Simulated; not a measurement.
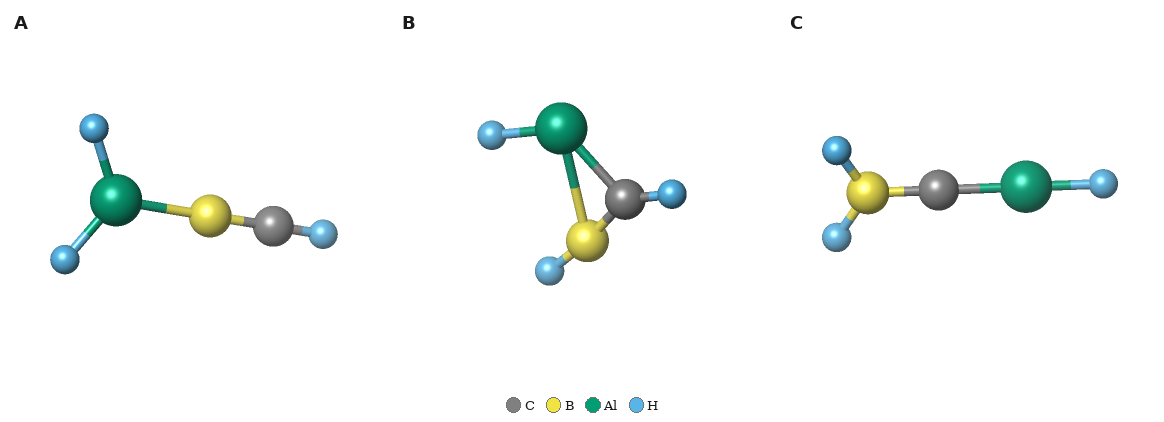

3 stationary structures of one formula. State: neutral, doublet. Geometries: PBE-D4/def2-SVP. Electronic energies: PBE-D4/def2-SVP, without zero-point energy. No frequency run is at hand to confirm each as a minimum.

**Which is lowest in energy, and by how much?**

B is lowest (Cs); C lies 27.6 kcal/mol above it, A lies 37.0 kcal/mol above it.

Timing: 3 timed runs behind this (inputs of 6 atoms) took 9.5 to 24 s of wall time each, on 2 threads of Arm Neoverse V2. The hosts were shared with other jobs. The program was a development build.
